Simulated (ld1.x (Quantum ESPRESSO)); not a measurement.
# A TM potential for arsenic, from input to tests

Task: generate the file, and judge it by its errors in other configurations, its logarithmic derivatives, its ghosts and its cutoff.

Method: ld1.x (Quantum ESPRESSO) 7.5, PBE, scalar-relativistic.

## (1) The atom and the settings

Typed settings, in words:

| Quantity | Value |
| --- | --- |
| element | arsenic (As, Z = 33) |
| type | norm-conserving Troullier–Martins (Kleinman–Bylander form) |
| frozen core | [Ar] |
| valence charge | 15 |
| reference configuration | 3d10 4s2 4p3 |
| partial waves | 4s (bound): rc 1.35 bohr; 3d (bound): rc 0.90 bohr; 4p (bound): rc 2.05 bohr |
| local potential | the p channel |
| core correction | Bessel-smoothed model core, default radius (core density twice the valence density) |

The nodes and maxima of the atom's own shells, from an earlier all-electron run, set the scale for the radii.

All-electron outer shells of the reference configuration (PBE, scalar-relativistic, ld1.x):

| shell | level (eV) | outermost node (bohr) | outermost maximum (bohr) |
| --- | --- | --- | --- |
| 3s | -190.31 | 0.25 | 0.52 |
| 3p | -133.68 | 0.22 | 0.52 |
| 3d | -40.65 | – | 0.47 |
| 4s | -14.49 | 0.73 | 1.61 |
| 4p | -5.19 | 0.78 | 2.00 |

## (2) Generating the potential

Contents of As.in:

```
 &input
   title='As', zed=33., rel=1, dft='PBE', iswitch=3,
   config='[Ar] 3d10 4s2 4p3',
   nld=3, rlderiv=2.25, eminld=-5.0, emaxld=5.0, deld=0.02
 /
 &inputp
   pseudotype=2, tm=.true., lloc=1,
   nlcc=.true., new_core_ps=.true.,
   file_pseudopw='As.UPF', file_wfcaegen='ae.wfc', file_wfcncgen='nc.wfc', file_beta='beta', file_chi='chi'
 /
3
4S  1  0   2.00   0.00  1.35  1.35  0.0
3D  3  2  10.00   0.00  0.90  0.90  0.0
4P  2  1   3.00   0.00  2.05  2.05  0.0
 &test
   configts(1)='3d10 4s2 4p3'
 /
```

The run is started by

```
ld1.x < As.in > As.out
```

What the program wrote to As.out (without the banner and most projector matrices):

```text
     Program LD1 v.7.5
     --------------------------- All-electron run ----------------------------

     As
     scalar relativistic calculation

     atomic number is 33.00
     dft =PBE   lsd =0 sic =0 latt =0  beta=0.20 tr2=1.0E-14
     Exchange-correlation= PBE
                           (   1   4   3   4   0   0   0)
     mesh =1209 r(mesh) =  99.83237 a.u. xmin = -7.00 dx = 0.01250
     1 Ry =  13.60569312 eV, c = 137.03599908

     n l     nl                  e(Ry)          e(Ha)          e(eV)
     1 0     1S 1( 2.00)      -861.3695      -430.6848    -11719.5295
     2 0     2S 1( 2.00)      -109.2749       -54.6374     -1486.7602
     2 1     2P 1( 6.00)       -95.8167       -47.9084     -1303.6530
     3 0     3S 1( 2.00)       -13.9872        -6.9936      -190.3057
     3 1     3P 1( 6.00)        -9.8251        -4.9126      -133.6776
     3 2     3D 1(10.00)        -2.9874        -1.4937       -40.6457
     4 0     4S 1( 2.00)        -1.0653        -0.5326       -14.4939
     4 1     4P 1( 3.00)        -0.3818        -0.1909        -5.1949

     final scf error:  5.2E-15 reached in  40 iterations

     Etot =   -4521.616832 Ry,   -2260.808416 Ha,  -61519.731037 eV

     Ekin =    4608.673546 Ry,    2304.336773 Ha,   62704.197967 eV
     Encl =  -10898.739009 Ry,   -5449.369505 Ha, -148284.898385 eV
     Eh   =    1935.664236 Ry,     967.832118 Ha,   26336.053587 eV
     Exc  =    -167.215605 Ry,     -83.607802 Ha,   -2275.084206 eV

     normalization and overlap integrals

     s(1S/1S) =  1.000000  <r> =   0.0455  <r2> =    0.0028  r(max) =   0.0296
     s(2S/2S) =  1.000000  <r> =   0.2028  <r2> =    0.0485  r(max) =   0.1701
     s(2P/2P) =  1.000000  <r> =   0.1772  <r2> =    0.0385  r(max) =   0.1358
     s(3S/3S) =  1.000000  <r> =   0.5983  <r2> =    0.4125  r(max) =   0.5239
     s(3P/3P) =  1.000000  <r> =   0.6172  <r2> =    0.4477  r(max) =   0.5239
     s(3D/3D) =  1.000000  <r> =   0.6783  <r2> =    0.5823  r(max) =   0.4740
     s(4S/4S) =  1.000000  <r> =   1.9394  <r2> =    4.3371  r(max) =   1.6136
     s(4P/4P) =  1.000000  <r> =   2.5548  <r2> =    7.7624  r(max) =   1.9957

     ------------------------ End of All-electron run ------------------------

     --------------------- Generating NC pseudopotential ---------------------

      Generating local pot.: lloc=1, matching radius rcloc =   2.0500

      Computing core charge for nlcc:

       r > 0.28 : true rho core
      Core charge pseudized with two Bessel functions
      Integrated core pseudo-charge :  15.13

      Wfc   4S  rcut= 1.355  Using Troullier-Martins method

      Wfc   3D  rcut= 0.908  Using Troullier-Martins method

     ------------------- End of pseudopotential generation -------------------

     [... the all-electron block is printed once more ...]


     Computing logarithmic derivative in   2.24737
     Computing logarithmic derivative in   2.24737
     Computing the partial wave expansion
     R is outside the sphere for l=    0 j= 0.00
       no projector for channel:   1
     R is outside the sphere for l=    2 j= 0.00

     ---------------------- Testing the pseudopotential ----------------------

     As
     scalar relativistic calculation

     atomic number is 33.00   valence charge is 15.00
     dft =PBE   lsd =0 sic =0 latt =0  beta=0.20 tr2=1.0E-14
     mesh =1209 r(mesh) =  99.83237 xmin = -7.00 dx = 0.01250

     n l     nl             e AE (Ry)        e PS (Ry)    De AE-PS (Ry)
     3 2     3D   1(10.00)       -2.98741       -2.98745        0.00005
     1 0     4S   1( 2.00)       -1.06528       -1.06528        0.00000
     2 1     4P   1( 3.00)       -0.38182       -0.38182        0.00000

     eps = 7.3E-15  iter = 18

     Etot =   -4521.616832 Ry,   -2260.808416 Ha,  -61519.731037 eV
     Etotps =  -293.498507 Ry,    -146.749254 Ha,   -3993.250622 eV

     Ekin =     292.195343 Ry,     146.097672 Ha,    3975.520172 eV
     Encl =    -368.211635 Ry,    -184.105818 Ha,   -5009.774512 eV
     Ehrt =     193.854301 Ry,      96.927151 Ha,    2637.522134 eV
     Ecxc =    -106.822718 Ry,     -53.411359 Ha,   -1453.397121 eV
     (Ecc =     -70.775981 Ry,     -35.387990 Ha,    -962.956273 eV)
     Epseu=    -304.513798 Ry,    -152.256899 Ha,   -4143.121294 eV

     ---------------------- End of pseudopotential test ----------------------
```

Wall time 3.9 s (1 thread of Intel Xeon Platinum 8488C, shared host). This counts the later configuration tests of the new file too.

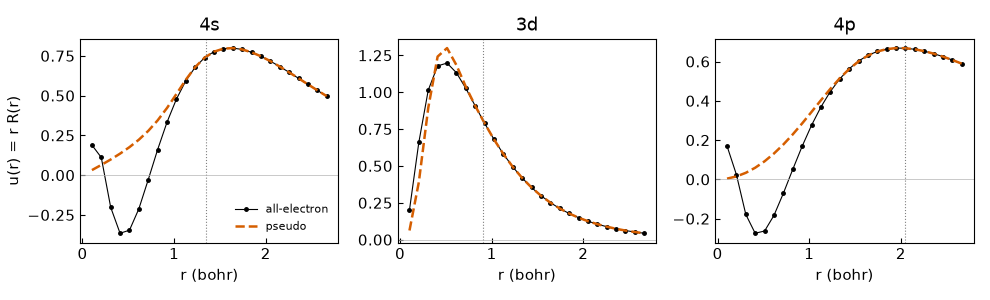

Bound waves of the atom and their pseudo partners (4s, 3d, 4p), with the matching radii dotted. The curves join 26 sampled radii, too few to resolve the innermost nodes.

## (3) Configuration tests

Contents of As.test.in:

```
 &input
   title='As', zed=33., rel=1, dft='PBE', iswitch=2,
   config='[Ar] 3d10 4s2 4p3'
 /
 &test
   file_pseudo='As.UPF', nconf=8,
   configts(1)='3d10 4s2 4p3',
   configts(2)='3d10 4s2 4p2',
   configts(3)='3d10 4s2 4p1',
   configts(4)='3d10 4s2 4p0',
   configts(5)='3d9 4s2 4p4',
   configts(6)='3d10 4s0 4p5',
   configts(7)='3d9 4s2 4p3',
   configts(8)='3d10 4s2 4p2.5'
 /
```

The run is started by

```
ld1.x < As.test.in > As.test.out
```

As.test.out, the pseudopotential blocks, each with the warnings that came before it:

```text
     ---------------------- Testing the pseudopotential ----------------------

     As
     scalar relativistic calculation

     atomic number is 33.00   valence charge is 15.00
     dft =PBE   lsd =0 sic =0 latt =0  beta=0.20 tr2=1.0E-14
     mesh =1209 r(mesh) =  99.83237 xmin = -7.00 dx = 0.01250

     n l     nl             e AE (Ry)        e PS (Ry)    De AE-PS (Ry)
     3 2     3D   1(10.00)       -2.98741       -2.98745        0.00005
     1 0     4S   1( 2.00)       -1.06528       -1.06528        0.00000
     2 1     4P   1( 3.00)       -0.38182       -0.38182        0.00000

     eps = 6.8E-16  iter = 14

     Etot =   -4521.616832 Ry,   -2260.808416 Ha,  -61519.731037 eV
     Etotps =  -293.498507 Ry,    -146.749254 Ha,   -3993.250624 eV

     Ekin =     292.195343 Ry,     146.097671 Ha,    3975.520165 eV
     Encl =    -368.211635 Ry,    -184.105818 Ha,   -5009.774515 eV
     Ehrt =     193.854301 Ry,      96.927151 Ha,    2637.522135 eV
     Ecxc =    -106.822718 Ry,     -53.411359 Ha,   -1453.397121 eV
     (Ecc =     -70.775981 Ry,     -35.387990 Ha,    -962.956273 eV)
     Epseu=    -304.513798 Ry,    -152.256899 Ha,   -4143.121288 eV

     ---------------------- End of pseudopotential test ----------------------

     ---------------------- Testing the pseudopotential ----------------------

     As
     scalar relativistic calculation

     atomic number is 33.00   valence charge is 15.00
     dft =PBE   lsd =0 sic =0 latt =0  beta=0.20 tr2=1.0E-14
     mesh =1209 r(mesh) =  99.83237 xmin = -7.00 dx = 0.01250

     n l     nl             e AE (Ry)        e PS (Ry)    De AE-PS (Ry)
     3 2     3D   1(10.00)       -3.70427       -3.69997       -0.00429
     1 0     4S   1( 2.00)       -1.71657       -1.71646       -0.00011
     2 1     4P   1( 2.00)       -0.98044       -0.98044        0.00000

     eps = 4.0E-15  iter =  9

     Etot =   -4520.944389 Ry,   -2260.472195 Ha,  -61510.581986 eV
     Etotps =  -292.825985 Ry,    -146.412993 Ha,   -3984.100491 eV
     dEtot_ae =       0.672443 Ry
     dEtot_ps =       0.672522 Ry,   Delta E=      -0.000080 Ry

     Ekin =     291.902068 Ry,     145.951034 Ha,    3971.529953 eV
     Encl =    -357.503198 Ry,    -178.751599 Ha,   -4864.078806 eV
     Ehrt =     183.780849 Ry,      91.890424 Ha,    2500.465827 eV
     Ecxc =    -106.321742 Ry,     -53.160871 Ha,   -1446.581000 eV
     (Ecc =     -70.775981 Ry,     -35.387990 Ha,    -962.956273 eV)
     Epseu=    -304.683960 Ry,    -152.341980 Ha,   -4145.436466 eV

     ---------------------- End of pseudopotential test ----------------------

     ---------------------- Testing the pseudopotential ----------------------

     As
     scalar relativistic calculation

     atomic number is 33.00   valence charge is 15.00
     dft =PBE   lsd =0 sic =0 latt =0  beta=0.20 tr2=1.0E-14
     mesh =1209 r(mesh) =  99.83237 xmin = -7.00 dx = 0.01250

     n l     nl             e AE (Ry)        e PS (Ry)    De AE-PS (Ry)
     3 2     3D   1(10.00)       -4.55237       -4.54202       -0.01035  !
     1 0     4S   1( 2.00)       -2.45831       -2.45861        0.00030
     2 1     4P   1( 1.00)       -1.66610       -1.66677        0.00067

     eps = 1.4E-15  iter = 10

     Etot =   -4519.627442 Ry,   -2259.813721 Ha,  -61492.664003 eV
     Etotps =  -291.508609 Ry,    -145.754305 Ha,   -3966.176680 eV
     dEtot_ae =       1.989390 Ry
     dEtot_ps =       1.989898 Ry,   Delta E=      -0.000508 Ry

     Ekin =     291.519679 Ry,     145.759840 Ha,    3966.327293 eV
     Encl =    -344.878334 Ry,    -172.439167 Ha,   -4692.308784 eV
     Ehrt =     172.669678 Ry,      86.334839 Ha,    2349.290656 eV
     Ecxc =    -105.743310 Ry,     -52.871655 Ha,   -1438.711032 eV
     (Ecc =     -70.775981 Ry,     -35.387990 Ha,    -962.956273 eV)
     Epseu=    -305.076322 Ry,    -152.538161 Ha,   -4150.774813 eV

     ---------------------- End of pseudopotential test ----------------------

     Warning: n=3, l=2 expected 0 nodes, found 1
     ---------------------- Testing the pseudopotential ----------------------

     As
     scalar relativistic calculation

     atomic number is 33.00   valence charge is 15.00
     dft =PBE   lsd =0 sic =0 latt =0  beta=0.20 tr2=1.0E-14
     mesh =1209 r(mesh) =  99.83237 xmin = -7.00 dx = 0.01250

     n l     nl             e AE (Ry)        e PS (Ry)    De AE-PS (Ry)
     3 2     3D   1(10.00)       -5.50623       -5.49014       -0.01609  !
     1 0     4S   1( 2.00)       -3.26556       -3.26777        0.00221
     2 1     4P   1( 0.00)       -2.41608       -2.41942        0.00334

     eps = 5.3E-15  iter =  9

     Etot =   -4517.591313 Ry,   -2258.795657 Ha,  -61464.961066 eV
     Etotps =  -289.470430 Ry,    -144.735215 Ha,   -3938.445835 eV
     dEtot_ae =       4.025519 Ry
     dEtot_ps =       4.028078 Ry,   Delta E=      -0.002559 Ry

     Ekin =     291.103427 Ry,     145.551713 Ha,    3960.663891 eV
     Encl =    -330.712462 Ry,    -165.356231 Ha,   -4499.572270 eV
     Ehrt =     161.006185 Ry,      80.503092 Ha,    2190.600739 eV
     Ecxc =    -105.125469 Ry,     -52.562734 Ha,   -1430.304871 eV
     (Ecc =     -70.775981 Ry,     -35.387990 Ha,    -962.956273 eV)
     Epseu=    -305.742110 Ry,    -152.871055 Ha,   -4159.833324 eV

     ---------------------- End of pseudopotential test ----------------------

     BEWARE! Errors in PS-KS equations
     ---------------------- Testing the pseudopotential ----------------------

     As
     scalar relativistic calculation

     atomic number is 33.00   valence charge is 15.00
     dft =PBE   lsd =0 sic =0 latt =0  beta=0.20 tr2=1.0E-14
     mesh =1209 r(mesh) =  99.83237 xmin = -7.00 dx = 0.01250

     n l     nl             e AE (Ry)        e PS (Ry)    De AE-PS (Ry)
     3 2     3D   1( 9.00)       -3.77219       -3.94309        0.17090  !
     1 0     4S   1( 2.00)       -1.23125       -1.23143        0.00018
     2 1     4P   1( 4.00)       -0.47511       -0.47169       -0.00342

     eps = 7.8E-15  iter = 19

     Etot =   -4518.669653 Ry,   -2259.334826 Ha,  -61479.632621 eV
     Etotps =  -290.464933 Ry,    -145.232466 Ha,   -3951.976736 eV
     dEtot_ae =       2.947179 Ry
     dEtot_ps =       3.033575 Ry,   Delta E=      -0.086396 Ry

     Ekin =     275.186787 Ry,     137.593393 Ha,    3744.106973 eV
     Encl =    -360.132291 Ry,    -180.066145 Ha,   -4899.849428 eV
     Ehrt =     183.961622 Ry,      91.980811 Ha,    2502.925381 eV
     Ecxc =    -105.160856 Ry,     -52.580428 Ha,   -1430.786332 eV
     (Ecc =     -70.775981 Ry,     -35.387990 Ha,    -962.956273 eV)
     Epseu=    -284.320196 Ry,    -142.160098 Ha,   -3868.373330 eV

     ---------------------- End of pseudopotential test ----------------------

     BEWARE! Errors in PS-KS equations
     ---------------------- Testing the pseudopotential ----------------------

     As
     scalar relativistic calculation

     atomic number is 33.00   valence charge is 15.00
     dft =PBE   lsd =0 sic =0 latt =0  beta=0.20 tr2=1.0E-14
     mesh =1209 r(mesh) =  99.83237 xmin = -7.00 dx = 0.01250

     n l     nl             e AE (Ry)        e PS (Ry)    De AE-PS (Ry)
     3 2     3D   1(10.00)       -3.22368       -3.23027        0.00660  !
     1 0     4S   1( 0.00)       -1.18898       -1.18876       -0.00023
     2 1     4P   1( 5.00)       -0.47285       -0.47250       -0.00035

     eps = 1.8E-15  iter =  9

     Etot =   -4520.216237 Ry,   -2260.108119 Ha,  -61500.674977 eV
     Etotps =  -292.097586 Ry,    -146.048793 Ha,   -3974.190114 eV
     dEtot_ae =       1.400595 Ry
     dEtot_ps =       1.400922 Ry,   Delta E=      -0.000327 Ry

     Ekin =     294.053657 Ry,     147.026829 Ha,    4000.803820 eV
     Encl =    -364.867399 Ry,    -182.433700 Ha,   -4964.273864 eV
     Ehrt =     190.882494 Ry,      95.441247 Ha,    2597.088634 eV
     Ecxc =    -106.609923 Ry,     -53.304962 Ha,   -1450.501898 eV
     (Ecc =     -70.775981 Ry,     -35.387990 Ha,    -962.956273 eV)
     Epseu=    -305.556414 Ry,    -152.778207 Ha,   -4157.306807 eV

     ---------------------- End of pseudopotential test ----------------------

     ---------------------- Testing the pseudopotential ----------------------

     As
     scalar relativistic calculation

     atomic number is 33.00   valence charge is 15.00
     dft =PBE   lsd =0 sic =0 latt =0  beta=0.20 tr2=1.0E-14
     mesh =1209 r(mesh) =  99.83237 xmin = -7.00 dx = 0.01250

     n l     nl             e AE (Ry)        e PS (Ry)    De AE-PS (Ry)
     3 2     3D   1( 9.00)       -4.53032       -4.69393        0.16361  !
     1 0     4S   1( 2.00)       -1.92242       -1.91988       -0.00254
     2 1     4P   1( 3.00)       -1.11857       -1.11286       -0.00571  !

     eps = 4.6E-15  iter = 18

     Etot =   -4517.880920 Ry,   -2258.940460 Ha,  -61468.901362 eV
     Etotps =  -289.680704 Ry,    -144.840352 Ha,   -3941.306762 eV
     dEtot_ae =       3.735912 Ry
     dEtot_ps =       3.817803 Ry,   Delta E=      -0.081891 Ry

     Ekin =     274.834242 Ry,     137.417121 Ha,    3739.310360 eV
     Encl =    -348.892030 Ry,    -174.446015 Ha,   -4746.917894 eV
     Ehrt =     173.415556 Ry,      86.707778 Ha,    2359.438837 eV
     Ecxc =    -104.597220 Ry,     -52.298610 Ha,   -1423.117675 eV
     (Ecc =     -70.775981 Ry,     -35.387990 Ha,    -962.956273 eV)
     Epseu=    -284.441252 Ry,    -142.220626 Ha,   -3870.020390 eV

     ---------------------- End of pseudopotential test ----------------------

     ---------------------- Testing the pseudopotential ----------------------

     As
     scalar relativistic calculation

     atomic number is 33.00   valence charge is 15.00
     dft =PBE   lsd =0 sic =0 latt =0  beta=0.20 tr2=1.0E-14
     mesh =1209 r(mesh) =  99.83237 xmin = -7.00 dx = 0.01250

     n l     nl             e AE (Ry)        e PS (Ry)    De AE-PS (Ry)
     3 2     3D   1(10.00)       -3.32709       -3.32527       -0.00182
     1 0     4S   1( 2.00)       -1.37738       -1.37730       -0.00008
     2 1     4P   1( 2.50)       -0.66826       -0.66823       -0.00003

     eps = 2.6E-15  iter = 10

     Etot =   -4521.355539 Ry,   -2260.677769 Ha,  -61516.175960 eV
     Etotps =  -293.237181 Ry,    -146.618590 Ha,   -3989.695095 eV
     dEtot_ae =       0.261293 Ry
     dEtot_ps =       0.261327 Ry,   Delta E=      -0.000033 Ry

     Ekin =     292.063514 Ry,     146.031757 Ha,    3973.726538 eV
     Encl =    -363.132221 Ry,    -181.566110 Ha,   -4940.665560 eV
     Ehrt =     188.990853 Ry,      94.495427 Ha,    2571.351554 eV
     Ecxc =    -106.584993 Ry,     -53.292496 Ha,   -1450.162700 eV
     (Ecc =     -70.775981 Ry,     -35.387990 Ha,    -962.956273 eV)
     Epseu=    -304.574334 Ry,    -152.287167 Ha,   -4143.944927 eV

     ---------------------- End of pseudopotential test ----------------------
```

2 tests gave no usable energy difference (3d9 4s2 4p4; 3d10 4s0 4p5).

Excitation and ionisation energies from 3d10 4s2 4p3, with the error of the potential. A star marks tests that logged a warning.

| valence configuration | charge | ΔE all-electron (eV) | error AE − PS (meV) |
| --- | --- | --- | --- |
| 3d10 4s2 4p2 | +1 | 9.149 | -1.1 |
| 3d10 4s2 4p1 | +2 | 27.067 | -6.9 |
| 3d10 4s2 4p0 * | +3 | 54.770 | -35 |
| 3d9 4s2 4p3 | +1 | 50.830 | -1114 |
| 3d10 4s2 4p2.5 | +0.5 | 3.555 | -0.4 |

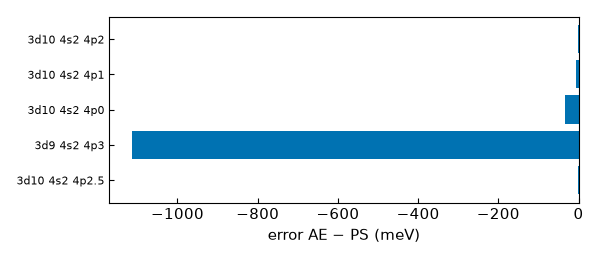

Error of the potential in each test configuration.

## (4) Scattering by logarithmic derivatives

Taken from the files of the generation run. The phase is arctan(r·u′/u) with u = r·R, unwrapped, with energies in Ry. A pole is an energy at which the radial function vanishes at the test radius. The pseudo phase is shifted by a multiple of π to meet the all-electron one at the reference energy. Levels narrower than the energy grid can be missing from the poles. The last column is the largest difference on the grid between −1 and +1 Ry.

```tsv
channel	radius (bohr)	reference (Ry)	poles AE	poles PS	window around the reference with phases within 0.05 rad (Ry)	largest difference near zero (rad)
s	2.25	-1.07	0.43	0.46	below 3.3	0.006
p	2.25	-0.38	1.82	1.75	below 4.0	0.004
d	2.25	-2.99	-2.96, 4.23	-2.96	below -0.1	0.362
```

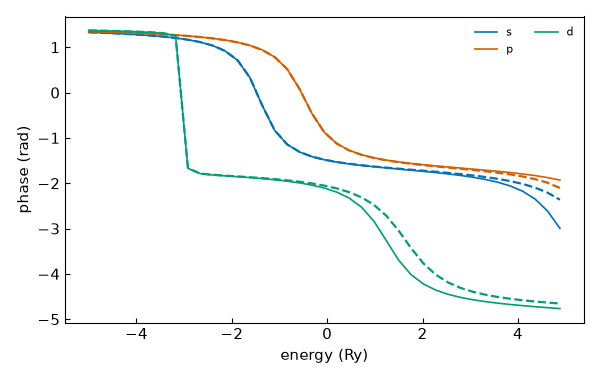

Phases by channel: all-electron solid, pseudo dashed.

## (5) Plane-wave convergence, by spherical Bessel functions

A separate test, outside the generator: the pseudo-atom's Hamiltonian at the reference potential is diagonalised in spherical Bessel functions j_l(qr) that vanish at 20 bohr, with q² up to the cutoff.

All-electron valence levels (Ry): 4s -1.0653, 3d -2.9874, 4p -0.3818. The lowest levels of each channel (Ry) by cutoff; the last column sums, over occupied levels, occupation times the distance from the level at 400 Ry. A positive value at high cutoff is not a bound level.

```
cutoff (Ry)     s #1     d #1     p #1    f #1  Σ f·Δε (mRy)
          8  -0.9653   0.0600  -0.3760  0.1127       30687.1
         15  -1.0453   0.0599  -0.3798  0.1127       30515.3
         25  -1.0497   0.0599  -0.3817  0.1127       30500.4
         40  -1.0624   0.0598  -0.3818  0.1127       30473.5
         55  -1.0637   0.0595  -0.3818  0.1127       30467.8
         90  -1.0651   0.0203  -0.3818  0.1127       30073.6
        120  -1.0651  -1.2671  -0.3818  0.1127       17199.4
        180  -1.0653  -2.7677  -0.3818  0.1127        2193.2
        260  -1.0653  -2.9826  -0.3818  0.1127          44.2
        300  -1.0653  -2.9867  -0.3818  0.1127           2.7
        400  -1.0653  -2.9870  -0.3818  0.1127           0.0
```

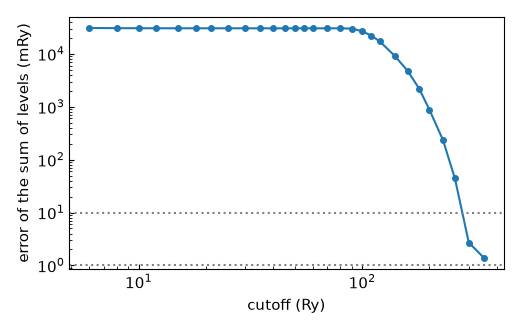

Occupation-weighted error of the valence levels against the cutoff; the dotted lines mark 10 and 1 mRy.

The sum stays within 10 mRy from 300 Ry and within 1 mRy only somewhere over 300 Ry. The sum leaves out empty levels, which can need more. Ghost test: no level below the all-electron spectrum of its channel (s, d, p, f tested).

## (6) Outcome

```
                                                quantity                                          value
               cutoffs for 10 and 1 mRy, occupied levels                         300 Ry and over 300 Ry
                                            bound ghosts                                     none found
                            largest test error (AE − PS)  -1114 meV, for 3d9 4s2 4p3 (2 tests unsolved)
largest phase difference near zero energy, channels read                                      0.362 rad
```

What this shows: The worst unpolarised test, 3d9 4s2 4p3, is off by 1114 meV on 50.8 eV; by total energies transferability rates as poor. That test lies far up in energy; among those under 40 eV, nearer to bonding, the largest error is 6.9 meV. Of the tests 2 gave no usable energy difference, which is a warning in itself. The potential is very hard: the looser tolerance needs 300 Ry. The tighter tolerance needs over 300 Ry, and converged work needs a cutoff nearer that. The slowest occupied level is 3d: taken alone it needs 300 Ry to come within 1 mRy, against 70 Ry for 4s. It is free of bound ghosts as far as tested. Near zero energy the largest phase difference among the channels read is 0.36 rad, in the d channel.
